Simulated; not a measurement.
# Ge wire along [111], 24 atoms a period, H-terminated: bands under strain

Wanted: the relaxed geometry and the bands of the Ge wire along [111], 24 atoms a period, H-terminated.

Main program and level: unnamed code; DFT PBE, plane waves, PAW; relaxation of a wire's period, in the first sound run; inputs show where later runs differ.

## (1) Starting point

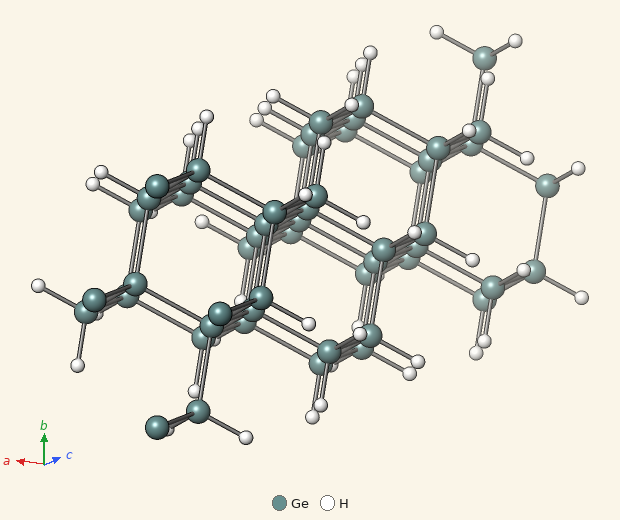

Start, viewed at a slant to the c axis; germanium teal, hydrogen white. 1×1×2 cells are drawn. Some periodic images of atoms are drawn too.

The cell holds 48 atoms: 24 Ge and 24 H. Its edges and angles: a = 15.457 Å, b = 16.796 Å, c = 9.977 Å, α = 90.0°, β = 90.0°, γ = 90.0°. Vacuum lies along a and b. The structure's axis is c.

## (2) Relaxation of atoms and period

Band widths follow the bond lengths, so the wire is relaxed first. The atoms and the third cell vector are free; the box across stays fixed as vacuum. A Fermi-Dirac smearing is set since the result may be a metal. The pressure printed is a third of the stress's trace over the whole box, vacuum included; only the stress along the axis is relaxed.

Input file input.yaml:

```yaml
crystal:
  lattice:
    - [15.457, 0.0, 0.0]
    - [0.0, 16.796, 0.0]
    - [0.0, 0.0, 9.9766126516]
  atoms:
    - { symbol: Ge, position: [0.302370102, 0.500002818, 0.0] }
    - { symbol: Ge, position: [0.434120605, 0.710009083, 0.0] }
    - { symbol: Ge, position: [0.302370102, 0.500002818, 0.25] }
    - { symbol: Ge, position: [0.434120605, 0.289996553, 0.25] }
    - { symbol: Ge, position: [0.434120605, 0.710009083, 0.25] }
    - { symbol: Ge, position: [0.565871109, 0.500002818, 0.25] }
    - { symbol: H, position: [0.219965064, 0.683790697, 0.281211434] }
    - { symbol: H, position: [0.648276146, 0.683790697, 0.281211434] }
    - { symbol: H, position: [0.697621612, 0.342433327, 0.281211434] }
    - { symbol: H, position: [0.78002665, 0.473784431, 0.281211434] }
    - { symbol: H, position: [0.219965064, 0.456219117, 0.302121899] }
    - { symbol: H, position: [0.351715568, 0.246212851, 0.302121899] }
    - { symbol: H, position: [0.434120605, 0.797576487, 0.302121899] }
    - { symbol: H, position: [0.516525643, 0.246212851, 0.302121899] }
    - { symbol: Ge, position: [0.302370102, 0.640006995, 0.333333333] }
    - { symbol: Ge, position: [0.434120605, 0.43000073, 0.333333333] }
    - { symbol: Ge, position: [0.565871109, 0.640006995, 0.333333333] }
    - { symbol: Ge, position: [0.697621612, 0.43000073, 0.333333333] }
    - { symbol: Ge, position: [0.302370102, 0.640006995, 0.583333333] }
    - { symbol: Ge, position: [0.434120605, 0.43000073, 0.583333333] }
    - { symbol: Ge, position: [0.565871109, 0.640006995, 0.583333333] }
    - { symbol: Ge, position: [0.697621612, 0.43000073, 0.583333333] }
    - { symbol: H, position: [0.219965064, 0.403782343, 0.614544767] }
    - { symbol: H, position: [0.302370102, 0.272431238, 0.614544767] }
    - { symbol: H, position: [0.565871109, 0.272431238, 0.614544767] }
    - { symbol: H, position: [0.78002665, 0.613788608, 0.614544767] }
    - { symbol: H, position: [0.219965064, 0.596223293, 0.635455233] }
    - { symbol: H, position: [0.302370102, 0.727574398, 0.635455233] }
    - { symbol: H, position: [0.565871109, 0.727574398, 0.635455233] }
    - { symbol: H, position: [0.78002665, 0.386217028, 0.635455233] }
    - { symbol: Ge, position: [0.302370102, 0.359998641, 0.666666667] }
    - { symbol: Ge, position: [0.434120605, 0.570004907, 0.666666667] }
    - { symbol: Ge, position: [0.565871109, 0.359998641, 0.666666667] }
    - { symbol: Ge, position: [0.697621612, 0.570004907, 0.666666667] }
    - { symbol: Ge, position: [0.302370102, 0.359998641, 0.916666667] }
    - { symbol: Ge, position: [0.434120605, 0.570004907, 0.916666667] }
    - { symbol: Ge, position: [0.565871109, 0.359998641, 0.916666667] }
    - { symbol: Ge, position: [0.697621612, 0.570004907, 0.916666667] }
    - { symbol: H, position: [0.219965064, 0.54378652, 0.947878101] }
    - { symbol: H, position: [0.351715568, 0.753792785, 0.947878101] }
    - { symbol: H, position: [0.434120605, 0.20242915, 0.947878101] }
    - { symbol: H, position: [0.516525643, 0.753792785, 0.947878101] }
    - { symbol: H, position: [0.219965064, 0.31621494, 0.968788566] }
    - { symbol: H, position: [0.648276146, 0.31621494, 0.968788566] }
    - { symbol: H, position: [0.697621612, 0.65757231, 0.968788566] }
    - { symbol: H, position: [0.78002665, 0.526221205, 0.968788566] }
    - { symbol: Ge, position: [0.434120605, 0.289996553, 0.0] }
    - { symbol: Ge, position: [0.565871109, 0.500002818, 0.0] }
kpoints:
  mp_grid: { grid: [1, 1, 9] }
scf:
  occupations: { method: fermi_dirac, width: 0.05 }
hamiltonian:
  xc: pbe
relax:
  cell: { fix: [a, b, alpha, beta, gamma] }
  max_steps: 45
  f_tol: 0.03
```

Launch:

```sh
$ dft run input.yaml --threads 4 --pin off --max-ram 16384MiB --backend cpu --events-out ev --progress --plain --runs-dir out
```

Numbers of over 12 decimals in the logs are rounded to 6 here.

Output:

```text
Engine: dft, aarch64-unknown-linux-gnu
Pseudopotentials: kind: paw
Pseudopotential: Ge, paw, valence charge 14, recommended cutoff 420 eV (normal), Ge.paw
Pseudopotential: H, paw, valence charge 1, recommended cutoff 420 eV (normal), H.paw
Functional definition: PBE
  parameter kappa = 0.804
  parameter beta = 0.066725
  exchange = pbe_x(kappa = kappa, mu = beta*pi^2/3)
  correlation = pbe_c(beta = beta)
Crystal: 48 atoms, lattice volume = 2590.086 Å³
Basis set: ecut = 420 eV, 50631 PW (Γ), exchange–correlation on 216×240×144 points (8 copies of the dense FFT grid, shifted against one another)
Bands: 228, of which v1, the nominal top of the filled ones, is band 180 counted from 1 (179 counted from 0)
Symmetry: 2 space group operations
Space group: P2 (ITA 3), of the structure as read, at distance tolerance 1.4e-4 Å
k-points: 5 of 9
Non-local potential: Ge, projectors of the file, l = 0: 2, l = 1: 2, l = 2: 3, l = 3: 1
Non-local potential: H, projectors of the file, l = 0: 2, l = 1: 1
PAW form: soft (Blöchl's): semilocal exchange-correlation on the pseudo side does not see the compensation charge
PAW one-centre angular grid: Ge, 590 points (default); XC on 64 Gauss nodes
PAW one-centre angular grid: H, 110 points (default); XC on 64 Gauss nodes
Initial density: superposition of atomic densities (neutral atoms: chi_scale 0, normalization atom), corrected by the library's trained network
Initial wavefunctions: pseudopotential atomic-orbital guess
Functional: x = pbe(κ = 0.804, μ = 0.219515), c = pbe(β = 0.066725)
SCF iter   1: F=—  HF=-103455.039407 eV  |F-HF|=—  |Δ(HF+E_count)|=         —  Δρ=1.18e-3  dr2=5.38e-2  ethr=1.77e-3  ⟨swp⟩=6.4  Hψ=4609  notcnv=0  defer=58
preconditioner: auto → Resta (q_TF=auto, 1.964 Å⁻¹)  ε∞=1.4  [insulator: Δε(μ)=2.414 eV  Ē_g=21.607 eV  σ=0.050 eV  W_gap=1.00  n_scr=320 (ndim 8)  ℏωp=13.8 eV  f_vac=0.668  D(μ)=0.00/eV (n_scr^D=0)  ε∞_Penn≈1.4  vacuum switching on, ρ_ref=3.4e-2 e/Å³]
SCF iter   2: F=—  HF=-103455.047579 eV  |F-HF|=—  |Δ(HF+E_count)|=   8.17e-3  Δρ=5.23e-4  dr2=1.14e-2  ethr=1.49e-5  ⟨swp⟩=2.0  Hψ=2257  notcnv=0  defer=185
SCF iter   3: F=—  HF=-103455.053206 eV  |F-HF|=—  |Δ(HF+E_count)|=   5.63e-3  Δρ=2.33e-4  dr2=2.68e-3  ethr=3.17e-6  ⟨swp⟩=2.0  Hψ=1845  notcnv=0  defer=185
SCF iter   4: F=—  HF=-103455.054497 eV  |F-HF|=—  |Δ(HF+E_count)|=   1.29e-3  Δρ=8.21e-5  dr2=3.75e-4  ethr=7.45e-7  ⟨swp⟩=3.0  Hψ=1830  notcnv=0  defer=185
SCF iter   5: F=—  HF=-103455.054509 eV  |F-HF|=—  |Δ(HF+E_count)|=   1.18e-5  Δρ=4.06e-5  dr2=1.50e-4  ethr=1.04e-7  ⟨swp⟩=2.0  Hψ=1845  notcnv=0  defer=185
SCF iter   6: F=—  HF=-103455.054516 eV  |F-HF|=—  |Δ(HF+E_count)|=   6.92e-6  Δρ=1.24e-5  dr2=7.99e-6  ethr=4.17e-8  ⟨swp⟩=2.0  Hψ=1131  notcnv=0  defer=185
SCF iter   7: F=—  HF=-103455.055060 eV  |F-HF|=—  |Δ(HF+E_count)|=   5.45e-4  Δρ=5.01e-6  dr2=8.00e-7  ethr=2.22e-9  ⟨swp⟩=3.0  Hψ=1905  notcnv=0  defer=185
SCF iter   8: F=-103455.055062 eV  HF=-103455.055062 eV  |F-HF|=1.23e-7  |Δ(HF+E_count)|=   1.24e-6  Δρ=1.70e-6  dr2=9.05e-8  ethr=2.78e-11  ⟨swp⟩=3.0  Hψ=3519  notcnv=0
SCF 1 converged in 8 iterations: F = -103455.055062 eV  dr2 = 9.05e-8
  greatest PAW one-centre occupation: 0.998 electrons in one spin orbital (limit 2), on the Ge atom at site 3 (counted from 0), in its partial waves of l = 2
relax step   1: F+E_penalty+E_count = -103455.05506168 eV  Δ(F+E_penalty+E_count) = +0.000e0 eV  max|allowed force component| = 2.631e-1 eV/Å  Δτ_max = 0.0000 Å  P = -0.517 GPa  Ω = 2590.086 Å³  fix = [a, b, alpha, beta, gamma]  reactions: a -0.560, b -0.558 GPa; alpha +0.000 GPa/rad  (8 SCF iters, dr2 threshold 1.00e-7 eV, accepted)
Crystal: 48 atoms, lattice volume = 2595.679 Å³
Basis set: ecut = 420 eV, 50715 PW (Γ), exchange–correlation on 216×240×144 points (8 copies of the dense FFT grid, shifted against one another)
Initial density: handed on by an earlier stage of this run
Initial wavefunctions: those handed on with the density
iter 1 solved again at ethr=1.02e-4 eV; its pass at ethr=3.10e-3 eV (dr2=3.68e-1 eV) is discarded
SCF iter   1: F=—  HF=-103455.267981 eV  |F-HF|=—  |Δ(HF+E_count)|=         —  Δρ=5.02e-3  dr2=3.90e-1  ethr=1.02e-4  ⟨swp⟩=3.6  Hψ=4521  notcnv=0
preconditioner: auto → Resta (q_TF=auto, 1.963 Å⁻¹)  ε∞=1.4  [insulator: Δε(μ)=2.536 eV  Ē_g=21.781 eV  σ=0.050 eV  W_gap=1.00  n_scr=320 (ndim 8)  ℏωp=13.8 eV  f_vac=0.674  D(μ)=0.00/eV (n_scr^D=0)  ε∞_Penn≈1.4  vacuum switching on, ρ_ref=3.4e-2 e/Å³]
SCF iter   2: F=—  HF=-103455.221942 eV  |F-HF|=—  |Δ(HF+E_count)|=   4.60e-2  Δρ=2.14e-3  dr2=8.53e-2  ethr=1.02e-4  ⟨swp⟩=4.4  Hψ=1792  notcnv=0  defer=1
SCF iter   3: F=—  HF=-103455.219176 eV  |F-HF|=—  |Δ(HF+E_count)|=   2.77e-3  Δρ=1.16e-3  dr2=4.45e-2  ethr=2.37e-5  ⟨swp⟩=3.0  Hψ=1728  notcnv=0  defer=43
SCF iter   4: F=—  HF=-103455.213169 eV  |F-HF|=—  |Δ(HF+E_count)|=   6.01e-3  Δρ=1.77e-4  dr2=1.12e-3  ethr=1.24e-5  ⟨swp⟩=2.0  Hψ=1248  notcnv=0  defer=43
SCF iter   5: F=—  HF=-103455.213678 eV  |F-HF|=—  |Δ(HF+E_count)|=   5.09e-4  Δρ=5.42e-5  dr2=1.03e-4  ethr=3.10e-7  ⟨swp⟩=2.0  Hψ=2104  notcnv=0  defer=18
SCF iter   6: F=—  HF=-103455.213682 eV  |F-HF|=—  |Δ(HF+E_count)|=   4.19e-6  Δρ=1.83e-5  dr2=1.03e-5  ethr=2.85e-8  ⟨swp⟩=2.2  Hψ=1855  notcnv=0  defer=18
SCF iter   7: F=-103455.213684 eV  HF=-103455.213685 eV  |F-HF|=4.91e-7  |Δ(HF+E_count)|=   2.86e-6  Δρ=6.82e-6  dr2=1.74e-6  ethr=1.20e-9  ⟨swp⟩=4.0  Hψ=3207  notcnv=0
SCF 2 converged in 7 iterations: F = -103455.213684 eV  dr2 = 1.74e-6
relax step   2: F+E_penalty+E_count = -103455.21368439 eV  Δ(F+E_penalty+E_count) = -1.586e-1 eV  max|allowed force component| = 1.562e-1 eV/Å  Δτ_max = 0.0929 Å  P = +0.031 GPa  Ω = 2595.679 Å³  energy of the carried Pulay correction = -8.208e-4 eV  fix = [a, b, alpha, beta, gamma]  reactions: a +0.084, b +0.086 GPa; alpha -0.000 GPa/rad  (7 SCF iters, dr2 threshold 4.33e-6 eV, accepted)
Crystal: 48 atoms, lattice volume = 2584.565 Å³
Basis set: ecut = 420 eV, 50571 PW (Γ), exchange–correlation on 216×240×144 points (8 copies of the dense FFT grid, shifted against one another)
iter 1 solved again at ethr=1.12e-5 eV; its pass at ethr=3.10e-3 eV (dr2=4.04e-2 eV) is discarded
SCF iter   1: F=—  HF=-103455.257195 eV  |F-HF|=—  |Δ(HF+E_count)|=         —  Δρ=1.62e-3  dr2=4.21e-2  ethr=1.12e-5  ⟨swp⟩=4.6  Hψ=4790  notcnv=0
preconditioner: auto → Resta (q_TF=auto, 1.964 Å⁻¹)  ε∞=1.4  [insulator: Δε(μ)=2.529 eV  Ē_g=21.711 eV  σ=0.050 eV  W_gap=1.00  n_scr=320 (ndim 8)  ℏωp=13.9 eV  f_vac=0.669  D(μ)=0.00/eV (n_scr^D=0)  ε∞_Penn≈1.4  vacuum switching on, ρ_ref=3.4e-2 e/Å³]
[...]
basis re-selected at this cell: Δ(F+E_penalty+E_count) = +7.487e-4 eV, ΔP = +0.000 GPa vs the last step (what re-selecting the basis moved, of the pressure what is left beyond the Pulay correction that the steps carried, after the strain that the cell walked since its last selection, with what the two solves' SCF thresholds leave and, on support functions, any second-order correction that the steps lacked; it is no m [...]
SCF converged after 6 iterations
Free energy (F): -103455.249318 eV
Harris-Foulkes:  -103455.249318 eV  (|F-HF|=4.51e-10)
Internal energy: -103455.249318 eV  (E = F + TS)
E sigma→0 (E₀):  -103455.249318 eV
Fermi energy:    -1.114373 eV
--- Per-component energies (eV) ---
  E_band       = -7047.820191
  E_kinetic    = 2977.046686
  E_local      = -202150.902644  (includes V_loc(G=0)·N_el)
  E_nonlocal   = 10100.724692
  E_hartree    = 95698.916229
  E_xc         = -2012.605557
  E_vxc        = -1806.517069  (∫ρ·V_xc dr)
  E_paw        = -48511.248816  (= ΣΔE_a)
  E_vpaw       = -7565.981770  (= ΣTr[D̂ρ^β])
  E_aug_tail   = -0.022639  (compensation charges beyond the density's cutoff)
  E_ewald      = 40442.842730
  E_smearing   = -0.000000  (= −TS)
  E_closure    = 0.000000  (closes the sum)
  Σ components = -103455.249318   (vs F -103455.249318, Δ=0.00e0)
--- Forces (eV/Å), atoms counted from 1 ---
  atom   1  Ge     0.00124120     0.00649988    -0.01616453
  atom   2  Ge     0.01166998     0.02295137    -0.02171813
  atom   3  Ge     0.00124120    -0.00649988     0.01616453
  atom   4  Ge     0.01166998    -0.02295137     0.02171813
  atom   5  Ge    -0.00244983     0.00110568     0.00862223
  atom   6  Ge     0.00349812     0.00759864     0.00532284
  atom   7  H      0.01348030    -0.00486192     0.00744649
  atom   8  H     -0.01185970    -0.00361134     0.00324032
  atom   9  H      0.00016976     0.01006886     0.00212894
  atom  10  H     -0.01056988    -0.00086519     0.00925771
  atom  11  H      0.00910137     0.00846381    -0.00323998
  atom  12  H      0.00607619     0.00872955    -0.00927412
  atom  13  H     -0.00256878    -0.01408025    -0.00745972
  atom  14  H     -0.00879248     0.00493714    -0.00215603
  atom  15  Ge     0.00025747     0.00279617    -0.00861716
  atom  16  Ge    -0.00829684     0.00077966    -0.00533621
  atom  17  Ge     0.00495107    -0.00438458    -0.01614735
  atom  18  Ge     0.01400283    -0.02173552    -0.02168013
  atom  19  Ge    -0.02568428     0.00126827     0.02174127
  atom  20  Ge     0.00473136    -0.00685625     0.00531934
  atom  21  Ge    -0.00620813     0.00215031     0.01616060
  atom  22  Ge     0.00228577     0.00168706     0.00856132
  atom  23  H      0.00862703    -0.00514509     0.00216074
  atom  24  H      0.00451637     0.00965421     0.00929406
  atom  25  H      0.00273618     0.01206453     0.00322638
  atom  26  H     -0.01091554    -0.00919481     0.00742685
  atom  27  H      0.00862703     0.00514509    -0.00216074
  atom  28  H      0.00451637    -0.00965421    -0.00929406
  atom  29  H      0.00273618    -0.01206453    -0.00322638
  atom  30  H     -0.01091554     0.00919481    -0.00742685
  atom  31  Ge    -0.02568428    -0.00126827    -0.02174127
  atom  32  Ge     0.00473136     0.00685625    -0.00531934
  atom  33  Ge    -0.00620813    -0.00215031    -0.01616060
  atom  34  Ge     0.00228577    -0.00168706    -0.00856132
  atom  35  Ge     0.00025747    -0.00279617     0.00861716
  atom  36  Ge    -0.00829684    -0.00077966     0.00533621
  atom  37  Ge     0.00495107     0.00438458     0.01614735
  atom  38  Ge     0.01400283     0.02173552     0.02168013
  atom  39  H      0.00910137    -0.00846381     0.00323998
  atom  40  H      0.00607619    -0.00872955     0.00927412
  atom  41  H     -0.00256878     0.01408025     0.00745972
  atom  42  H     -0.00879248    -0.00493714     0.00215603
  atom  43  H      0.01348030     0.00486192    -0.00744649
  atom  44  H     -0.01185970     0.00361134    -0.00324032
  atom  45  H      0.00016976    -0.01006886    -0.00212894
  atom  46  H     -0.01056988     0.00086519    -0.00925771
  atom  47  Ge    -0.00244983    -0.00110568    -0.00862223
  atom  48  Ge     0.00349812    -0.00759864    -0.00532284
  max |Σ_I F_I| component: 8.72e-7 eV/Å
--- Stress (GPa, compression-positive) ---
       -0.020956       0.000000       0.000000
        0.000000      -0.019210       0.000016
        0.000000       0.000016      -0.007965
  P = ⅓ Tr σ = -0.0160 GPa (-0.160 kbar)
--- Relaxed structure (3 steps of the walk, 3 accepted, 1 SCFs on fresh bases) ---
  F+E_penalty+E_count = -103455.24931770 eV   max|allowed force component| = 2.568e-2 eV/Å   (the final SCF, on the basis selected at the relaxed cell)
  cell:  # Å, volume = 2584.5650 Å³
    - [15.457, 0.0, 0.0]
    - [0.0, 16.796, 0]
    - [0.0, 0, 9.955347]
  atoms:
    - { symbol: Ge, position: [0.305802, 0.498843, 0.00135541] }
    - { symbol: Ge, position: [0.434026, 0.706740, 0.00280413] }
    - { symbol: Ge, position: [0.305802, 0.501157, 0.248645] }
    - { symbol: Ge, position: [0.434026, 0.293260, 0.247196] }
    - { symbol: Ge, position: [0.434202, 0.706865, 0.249157] }
    - { symbol: Ge, position: [0.565135, 0.499894, 0.249778] }
    - { symbol: H, position: [0.223038, 0.681745, 0.281690] }
    - { symbol: H, position: [0.645518, 0.681380, 0.283109] }
    - { symbol: H, position: [0.696622, 0.344934, 0.283547] }
    - { symbol: H, position: [0.776989, 0.473717, 0.282936] }
    - { symbol: H, position: [0.223607, 0.457208, 0.300232] }
    - { symbol: H, position: [0.353302, 0.248601, 0.300393] }
    - { symbol: H, position: [0.434515, 0.794100, 0.301637] }
    - { symbol: H, position: [0.514674, 0.248264, 0.299784] }
    - { symbol: Ge, position: [0.305280, 0.638371, 0.334176] }
    - { symbol: Ge, position: [0.434588, 0.430534, 0.333554] }
    - { symbol: Ge, position: [0.563066, 0.637843, 0.334688] }
    - { symbol: Ge, position: [0.694602, 0.431707, 0.336136] }
    - { symbol: Ge, position: [0.305486, 0.638450, 0.580531] }
    - { symbol: Ge, position: [0.434388, 0.430639, 0.583111] }
    - { symbol: Ge, position: [0.565240, 0.636686, 0.581975] }
    - { symbol: Ge, position: [0.694630, 0.431501, 0.582491] }
    - { symbol: H, position: [0.222818, 0.403329, 0.616878] }
    - { symbol: H, position: [0.303821, 0.274885, 0.616270] }
    - { symbol: H, position: [0.564988, 0.275831, 0.616445] }
    - { symbol: H, position: [0.776564, 0.612368, 0.615021] }
    - { symbol: H, position: [0.222818, 0.596671, 0.633122] }
    - { symbol: H, position: [0.303821, 0.725115, 0.633730] }
    - { symbol: H, position: [0.564988, 0.724169, 0.633555] }
    - { symbol: H, position: [0.776564, 0.387632, 0.634979] }
    - { symbol: Ge, position: [0.305486, 0.361550, 0.669469] }
    - { symbol: Ge, position: [0.434388, 0.569361, 0.666889] }
    - { symbol: Ge, position: [0.565240, 0.363314, 0.668025] }
    - { symbol: Ge, position: [0.694630, 0.568499, 0.667509] }
    - { symbol: Ge, position: [0.305280, 0.361629, 0.915824] }
    - { symbol: Ge, position: [0.434588, 0.569466, 0.916446] }
    - { symbol: Ge, position: [0.563066, 0.362157, 0.915312] }
    - { symbol: Ge, position: [0.694602, 0.568293, 0.913864] }
    - { symbol: H, position: [0.223607, 0.542792, 0.949768] }
    - { symbol: H, position: [0.353302, 0.751399, 0.949607] }
    - { symbol: H, position: [0.434515, 0.205900, 0.948363] }
    - { symbol: H, position: [0.514674, 0.751736, 0.950216] }
    - { symbol: H, position: [0.223038, 0.318255, 0.968310] }
    - { symbol: H, position: [0.645518, 0.318620, 0.966891] }
    - { symbol: H, position: [0.696622, 0.655066, 0.966453] }
    - { symbol: H, position: [0.776989, 0.526283, 0.967064] }
    - { symbol: Ge, position: [0.434202, 0.293135, 0.000842842] }
    - { symbol: Ge, position: [0.565135, 0.500106, 0.00022158] }
```

It took 6.9 min on 4 threads of Arm Neoverse V1, shared host; peak memory 9.2 GiB; 27 min of CPU time.

Relaxation path:

```
step  energy less that of the first step (eV)  largest force component (eV/Å)  pressure (GPa)  volume (Å³)
   1                                   0.0000                          0.2631           -0.52      2590.09
   2                                  -0.1586                          0.1562            0.03      2595.68
   3                                  -0.1950                          0.0257           -0.02      2584.57
  4*                                  -0.1943                          0.0257           -0.02      2584.57
```

Relaxation steps marked * repeat the geometry before them on a plane-wave basis chosen anew for their cell, so energy and pressure can jump there.

The run keeps the 2 symmetry operations that it works with, so distortions that break them were not tested.

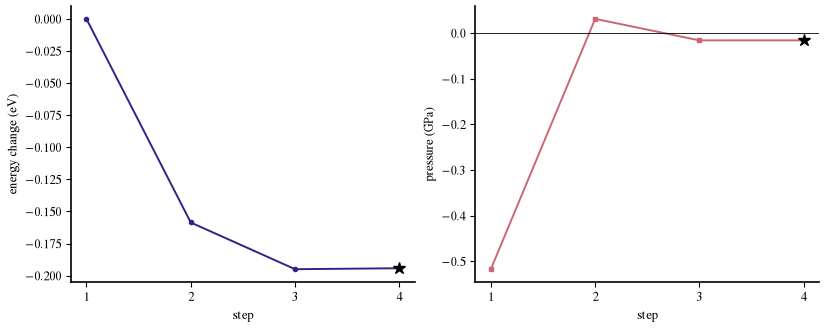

Energy and pressure along the relaxation. Stars mark steps on a basis chosen anew.

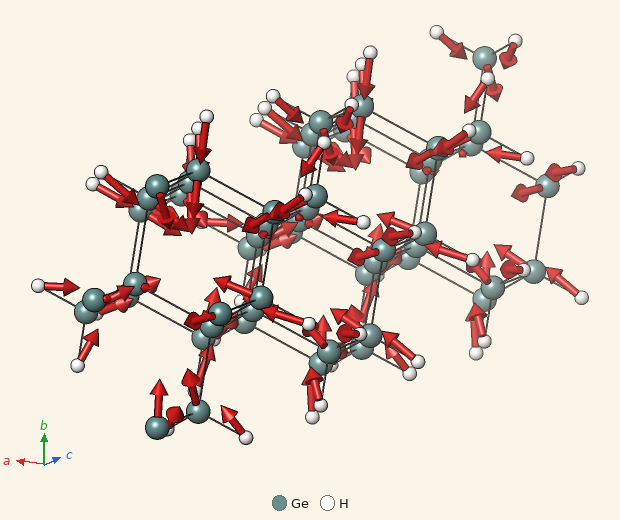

Displacements in the relaxation, exaggerated, measured against the changing cell; the longest in the cell stands for 0.06 Å. 1×1×2 cells are drawn. Some periodic images of atoms are drawn too.

```
cell as run  before  after  change
      c (Å)   9.977  9.955  -0.2 %
```

The atoms that moved most (Å, along periodic axes as changes of fractional coordinates times the final cell, across vacuum about the mean position):

```
atom      dx      dy      dz  length
 H25  -0.014   0.057   0.019   0.062
 H29  -0.014  -0.057  -0.019   0.062
  H8  -0.043  -0.040   0.019   0.062
 H44  -0.043   0.040  -0.019   0.062
 H39   0.056  -0.017   0.019   0.062
 H11   0.056   0.017  -0.019   0.062
 Ge4  -0.001   0.055  -0.028   0.062
 Ge2  -0.001  -0.055   0.028   0.062
```

Numbers from this step:

* cell length along the wire: 9.955 Å

The cell's length comes to 9.955 Å with spin left out.

(Continued in part 2 of 3.)

[Logs are printed without paths, hosts, clocks, repeated set-up lines and the standing remarks that a program may print on its own settings, such as how far it seeks lower states.]

[Hosts, paths, dates, database ids (printed as entryN), source tags and the programs' standing remarks are cut or masked in the printed files.]
